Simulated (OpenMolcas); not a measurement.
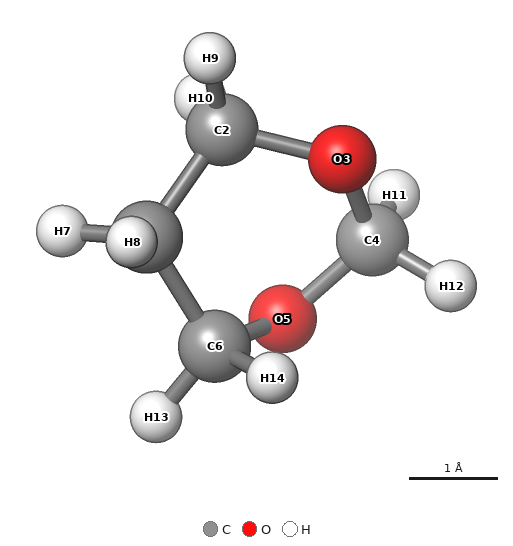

*The input geometry (ball-and-stick view, seen at a tilt; atoms are numbered from 1 in the order of the input).*

Bond lengths as drawn: C–C 1.54 Å, C–H 1.09 to 1.10 Å and C–O 1.40 to 1.41 Å.

Single-point calculation of C$_{4}$H$_{8}$O$_{2}$ (part 1 of 2)

The run: single-point calculation of C$_{4}$H$_{8}$O$_{2}$ (1,3-dioxane). Method and program: HF/ANO-RCC-MB, RHF, DKH2 (OpenMolcas 26.06).

The geometry comes from this level: GFN2-xTB.

**Log**
```
--- Start Module: gateway ---

                                              &GATEWAY

                       available to each process: 1.9 GB of memory, 1 thread

++    Symmetry information:
      ---------------------

                    Character Table for C1

                             E
                    a        1  x, y, xy, Rz, z, xz, Ry, yz, Rx, I
--

++    Basis set information:
      ----------------------

      Basis set label: C.ANO-RCC...2S1P.

      Electronic valence basis set:
      ------------------
      Associated Effective Charge   6.000000 au
      Associated Actual Charge      6.000000 au
      Nuclear Model: Point charge

      Shell  nPrim  nBasis  Cartesian Spherical Contaminant
         s      14       2        X
         p       9       1        X

      Basis set label: O.ANO-RCC...2S1P.

      Electronic valence basis set:
      ------------------
      Associated Effective Charge   8.000000 au
      Associated Actual Charge      8.000000 au
      Nuclear Model: Point charge

      Shell  nPrim  nBasis  Cartesian Spherical Contaminant
         s      14       2        X
         p       9       1        X

      Basis set label: C.ANO-RCC...2S1P.

      Electronic valence basis set:
      ------------------
      Associated Effective Charge   6.000000 au
      Associated Actual Charge      6.000000 au
      Nuclear Model: Point charge

      Shell  nPrim  nBasis  Cartesian Spherical Contaminant
         s      14       2        X
         p       9       1        X

      Basis set label: O.ANO-RCC...2S1P.

      Electronic valence basis set:
      ------------------
      Associated Effective Charge   8.000000 au
      Associated Actual Charge      8.000000 au
      Nuclear Model: Point charge

      Shell  nPrim  nBasis  Cartesian Spherical Contaminant
         s      14       2        X
         p       9       1        X

      Basis set label: C.ANO-RCC...2S1P.

      Electronic valence basis set:
      ------------------
      Associated Effective Charge   6.000000 au
      Associated Actual Charge      6.000000 au
      Nuclear Model: Point charge

      Shell  nPrim  nBasis  Cartesian Spherical Contaminant
         s      14       2        X
         p       9       1        X

      Basis set label: H.ANO-RCC...1S.

      Electronic valence basis set:
      ------------------
      Associated Effective Charge   1.000000 au
      Associated Actual Charge      1.000000 au
      Nuclear Model: Point charge

      Shell  nPrim  nBasis  Cartesian Spherical Contaminant
         s       8       1        X
--

++    Molecular structure info:
      -------------------------

                    ************************************************
                    **** Cartesian Coordinates / bohr, angstrom ****
                    ************************************************

     Center  Label                x              y              z                     x              y              z
        1      C1               0.114876       2.341031       0.604769              0.060790       1.238820       0.320030
        2      C2              -1.234501       1.218854      -1.713282             -0.653270       0.644990      -0.906630
        3      O3               0.036245      -0.984037      -2.536334              0.019180      -0.520730      -1.342170
        4      C4              -0.144356      -2.927413      -0.754039             -0.076390      -1.549120      -0.399020
        5      O5              -0.191902      -2.075864       1.746787             -0.101550      -1.098500       0.924360
        6      C6               1.300906       0.120073       2.057439              0.688410       0.063540       1.088750
        7      H7              -1.248259       3.340544       1.780122             -0.660550       1.767740       0.942000
        8      H8               1.589694       3.656752       0.029045              0.841230       1.935070       0.015370
        9      H9              -1.217796       2.514262      -3.315147             -0.644430       1.330490      -1.754300
       10      H10             -3.199760       0.747519      -1.236864             -1.693240       0.395570      -0.654520
       11      H11             -1.899742      -4.023378      -1.007772             -1.005300      -2.129080      -0.533290
       12      H12              1.501161      -4.160138      -1.100123              0.794380      -2.201450      -0.582160
       13      H13              1.371072       0.476910       4.084983              0.725540       0.252370       2.161680
       14      H14              3.222361      -0.245135       1.360414              1.705200      -0.129720       0.719900

                    ***************************************
                    *    InterNuclear Distances / bohr    *
                    ***************************************

               1 C1            2 C2            3 O3            4 C4            5 O5            6 C6
    1 C1       0.000000
    2 C2       2.907484        0.000000
    3 O3       4.574799        2.673002        0.000000
    4 C4       5.447022        4.393187        2.643086        0.000000
    5 O5       4.572448        4.890222        4.425976        2.642258        0.000000
    6 C6       2.906814        4.674821        4.890928        4.390941        2.673410        0.000000
    7 H7       2.058791        4.087252        6.243696        6.850391        5.518558        4.116623
    8 H8       2.058560        4.117661        5.525514        6.853567        6.244006        4.087283
    9 H9       4.143883        2.060177        3.797007        6.109285        6.909768        6.398490
   10 H10      4.113114        2.076385        3.893409        4.803513        5.091255        5.612675
   11 H11      6.867654        5.331162        3.914350        2.084922        3.781154        6.066948
   12 H12      6.862480        6.065754        3.781044        2.084973        3.913509        5.322641
   13 H13      4.143050        6.399951        6.910714        6.107542        3.798250        2.059900
   14 H14      4.112872        5.608431        5.087431        4.795863        3.893333        2.076345

               7 H7            8 H8            9 H9           10 H10          11 H11          12 H12
    7 H7       0.000000
    8 H8       3.349662        0.000000
    9 H9       5.161921        4.513414        0.000000
   10 H10      4.431065        5.745001        3.371768        0.000000
   11 H11      7.900895        8.499150        6.966331        4.950150        0.000000
   12 H12      8.492076        7.898521        7.539673        6.797238        3.404904        0.000000
   13 H13      4.513721        5.158471        8.100306        7.020526        7.542345        6.957331
   14 H14      5.746276        4.434283        7.013568        6.998203        6.791124        4.933965

              13 H13          14 H14
   13 H13      0.000000
   14 H14      3.372225        0.000000

                    *******************************************
                    *    InterNuclear Distances / angstrom    *
                    *******************************************

               1 C1            2 C2            3 O3            4 C4            5 O5            6 C6
    1 C1       0.000000
    2 C2       1.538574        0.000000
    3 O3       2.420879        1.414492        0.000000
    4 C4       2.882440        2.324775        1.398661        0.000000
    5 O5       2.419635        2.587794        2.342126        1.398222        0.000000
    6 C6       1.538220        2.473809        2.588168        2.323586        1.414708        0.000000
    7 H7       1.089465        2.162881        3.304022        3.625071        2.920295        2.178423
    8 H8       1.089343        2.178972        2.923976        3.626751        3.304186        2.162897
    9 H9       2.192848        1.090199        2.009290        3.232895        3.656492        3.385935
   10 H10      2.176566        1.098775        2.060303        2.541909        2.694176        2.970099
   11 H11      3.634206        2.821130        2.071385        1.103293        2.000900        3.210491
   12 H12      3.631468        3.209859        2.000842        1.103320        2.070940        2.816620
   13 H13      2.192408        3.386708        3.656992        3.231972        2.009947        1.090052
   14 H14      2.176438        2.967854        2.692152        2.537862        2.060263        1.098755

               7 H7            8 H8            9 H9           10 H10          11 H11          12 H12
    7 H7       0.000000
    8 H8       1.772565        0.000000
    9 H9       2.731571        2.388396        0.000000
   10 H10      2.344819        3.040124        1.784263        0.000000
   11 H11      4.180973        4.497557        3.686423        2.619507        0.000000
   12 H12      4.493813        4.179717        3.989823        3.596943        1.801797        0.000000
   13 H13      2.388558        2.729745        4.286497        3.715102        3.991237        3.681661
   14 H14      3.040799        2.346522        3.711420        3.703290        3.593708        2.610942

              13 H13          14 H14
   13 H13      0.000000
   14 H14      1.784504        0.000000

                    **************************************
                    *    Valence Bond Angles / degree    *
                    **************************************
                          Atom centers                 Phi
                      2 C2       1 C1       6 C6       107.03
                      2 C2       1 C1       7 H7       109.59
                      2 C2       1 C1       8 H8       110.87
                      6 C6       1 C1       7 H7       110.84
                      6 C6       1 C1       8 H8       109.62
                      7 H7       1 C1       8 H8       108.89
                      1 C1       2 C2       3 O3       110.06
                      1 C1       2 C2       9 H9       111.93
                      1 C1       2 C2      10 H10      110.12
                      3 O3       2 C2       9 H9       105.96
                      3 O3       2 C2      10 H10      109.48
                      9 H9       2 C2      10 H10      109.20
                      2 C2       3 O3       4 C4       111.46
                      3 O3       4 C4       5 O5       113.73
                      3 O3       4 C4      11 H11      111.22
                      3 O3       4 C4      12 H12      105.60
                      5 O5       4 C4      11 H11      105.63
                      5 O5       4 C4      12 H12      111.21
                     11 H11      4 C4      12 H12      109.48
                      4 C4       5 O5       6 C6       111.39
                      1 C1       6 C6       5 O5       109.98
                      1 C1       6 C6      13 H13      111.93
                      1 C1       6 C6      14 H14      110.13
                      5 O5       6 C6      13 H13      106.00
                      5 O5       6 C6      14 H14      109.47
                     13 H13      6 C6      14 H14      109.23

           ***************************************************************
           *              Valence Dihedral Angles / degree               *
           ***************************************************************
                    Atom centers                       Phi1     Phi2     Theta
           6 C6       1 C1       2 C2       9 H9        107.03   111.93  -148.51
           6 C6       1 C1       2 C2      10 H10       107.03   110.12    89.83
           7 H7       1 C1       2 C2       9 H9        109.59   111.93    91.23
           7 H7       1 C1       2 C2      10 H10       109.59   110.12   -30.43
           8 H8       1 C1       2 C2       9 H9        110.87   111.93   -28.99
           8 H8       1 C1       2 C2      10 H10       110.87   110.12  -150.66
           2 C2       1 C1       6 C6       5 O5        107.03   109.98   -31.17
           2 C2       1 C1       6 C6      13 H13       107.03   111.93  -148.72
           2 C2       1 C1       6 C6      14 H14       107.03   110.13    89.56
           7 H7       1 C1       6 C6      13 H13       110.84   111.93   -29.26
           7 H7       1 C1       6 C6      14 H14       110.84   110.13  -150.98
           8 H8       1 C1       6 C6      13 H13       109.62   111.93    90.97
           8 H8       1 C1       6 C6      14 H14       109.62   110.13   -30.75
           3 O3       2 C2       1 C1       6 C6        110.06   107.03   -30.96
           3 O3       2 C2       1 C1       7 H7        110.06   109.59  -151.22
           3 O3       2 C2       1 C1       8 H8        110.06   110.87    88.56
           1 C1       2 C2       3 O3       4 C4        110.06   111.46    66.57
           4 C4       3 O3       2 C2       9 H9        111.46   105.96  -172.24
           4 C4       3 O3       2 C2      10 H10       111.46   109.48   -54.59
           2 C2       3 O3       4 C4       5 O5        111.46   113.73   -33.21
           2 C2       3 O3       4 C4      11 H11       111.46   111.22    85.90
           2 C2       3 O3       4 C4      12 H12       111.46   105.60  -155.42
           3 O3       4 C4       5 O5       6 C6        113.73   111.39   -33.53
           6 C6       5 O5       4 C4      11 H11       111.39   105.63  -155.78
           6 C6       5 O5       4 C4      12 H12       111.39   111.21    85.53
           4 C4       5 O5       6 C6      13 H13       111.39   106.00  -171.97
           4 C4       5 O5       6 C6      14 H14       111.39   109.47   -54.28
           5 O5       6 C6       1 C1       7 H7        109.98   110.84    88.29
           5 O5       6 C6       1 C1       8 H8        109.98   109.62  -151.48
           1 C1       6 C6       5 O5       4 C4        109.98   111.39    66.85
--

            Nuclear Potential Energy            266.51857645 au

--- Stop Module: gateway /rc=_RC_ALL_IS_WELL_ ---

--- Start Module: seward ---

                                              &SEWARD

                       available to each process: 1.9 GB of memory, 1 thread
```

The OpenMolcas run behind this (14 atoms in its input) took 6.3 s of wall time on one thread of Arm Neoverse V1. Launch command: `pymolcas step1.inp > step1.log`. The host was shared with other jobs, which can slow a run.
